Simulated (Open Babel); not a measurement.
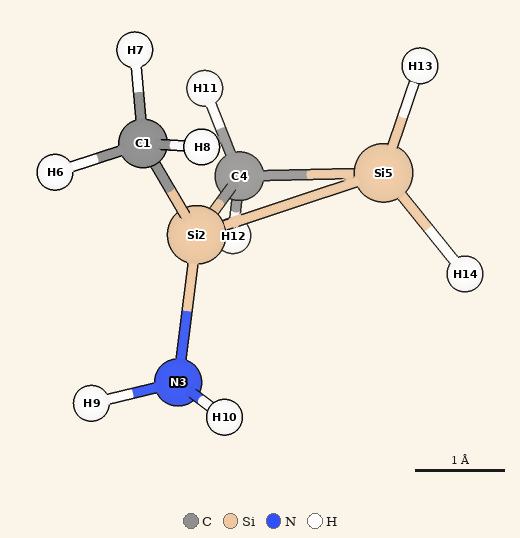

Figure 1. The structure as given in the input (ball-and-stick view, seen at a tilt; atoms are numbered from 1 in the order of the input). Bond lengths as drawn: C–H 1.08 to 1.10 Å, C–Si 1.78 to 1.81 Å, H–N 1.02 Å, H–Si 1.48 to 1.49 Å, N–Si 1.68 Å and Si–Si 2.35 Å.

## Geometry relaxation of C2H9NSi2

System: C2H9NSi2.
Method: MMFF94S (Open Babel 3.2.1).

### The input (ff.py)
```python
import json, sys
from openbabel import openbabel as ob, pybel

m = pybel.readstring("smi", 'C[Si]1(N)C[SiH2]1')
m.make3D(forcefield="mmff94", steps=100)
start = [list(a.coords) for a in m.atoms]
symbols = [ob.GetSymbol(a.atomicnum) for a in m.atoms]
print("formula", m.formula, " perceived SMILES", m.write("can").split()[0])

ff = ob.OBForceField.FindForceField("MMFF94s")
if not ff.Setup(m.OBMol):
    sys.exit("force field parameters are missing for this molecule")
unit = ff.GetUnit()
to_kcal = 1.0 if unit.startswith("kcal") else 1 / 4.184
e0 = ff.Energy()
print(f"start energy {e0:.5f} {unit}")
ff.FastRotorSearch()
print(f"after the rotor search {ff.Energy():.5f} {unit}")
path = []
ff.ConjugateGradientsInitialize(5000, 0.0001)
step, going = 0, True
while going and step < 5000:
    going = ff.ConjugateGradientsTakeNSteps(50)
    step += 50
    ff.GetCoordinates(m.OBMol)
    path.append((step, ff.Energy() * to_kcal, [list(a.coords) for a in m.atoms]))
    print(f"step {step:5d}  E = {ff.Energy():12.5f} {unit}")
done = step < 5000
print("converged" if done else "step limit reached")
terms = dict(bond=ff.E_Bond(), angle=ff.E_Angle(), stretch_bend=ff.E_StrBnd(), torsion=ff.E_Torsion(), out_of_plane=ff.E_OOP(), van_der_waals=ff.E_VDW(), electrostatic=ff.E_Electrostatic())
for k, e in terms.items():
    print(f"{k:<15} {e:12.5f} {unit}")
print(f"{'total':<15} {ff.Energy():12.5f} {unit}")
print(m.write("xyz"))
out = dict(symbols=symbols, start=start, start_energy=e0 * to_kcal, energy=ff.Energy() * to_kcal, energy_term_names=list(terms), energy_terms=[e * to_kcal for e in terms.values()])
out.update(final=[list(a.coords) for a in m.atoms], path=path, success=done)
json.dump(out, open("results.json", "w"))
```

Machine: 1 thread of AMD EPYC (Zen 3), 176 GiB of memory available, shared host.

Launched with:
```bash
python ff.py
```

### Output
```
formula C2H9NSi2  perceived SMILES C[Si]1(N)C[SiH2]1
start energy 41.41172 kcal/mol
after the rotor search 41.41172 kcal/mol
step    50  E =     41.35235 kcal/mol
converged
bond                 2.40343 kcal/mol
angle                7.22241 kcal/mol
stretch_bend        -4.47816 kcal/mol
torsion             46.85900 kcal/mol
out_of_plane         0.00000 kcal/mol
van_der_waals       -0.46652 kcal/mol
electrostatic      -10.18780 kcal/mol
total               41.35235 kcal/mol
14

C          0.68345        0.05740       -0.08592
Si         2.45889       -0.10768        0.17206
N          3.06351       -0.00905        1.73338
C          3.56736       -0.71891       -1.07558
Si         3.70267        1.04379       -1.45263
H          0.11472       -0.50353        0.66322
H          0.36731       -0.31644       -1.06509
H          0.35276        1.09873       -0.01807
H          2.59592       -0.66171        2.35325
H          2.91043        0.91582        2.13343
H          3.09209       -1.28777       -1.86639
H          4.48173       -1.17998       -0.72303
H          2.76538        1.65828       -2.42643
H          4.86748        1.76473       -0.87762
```

### Key numbers

| quantity | value |
| --- | --- |
| outcome | converged |
| total energy | 0.065899 hartree |
| peak memory | 0.069 GiB |

Time and hardware: the Open Babel run behind this (14 atoms in its input) took 0.2 s on one thread of AMD EPYC 7R43 (Zen 3). The machine was shared with other jobs, which can slow a run.
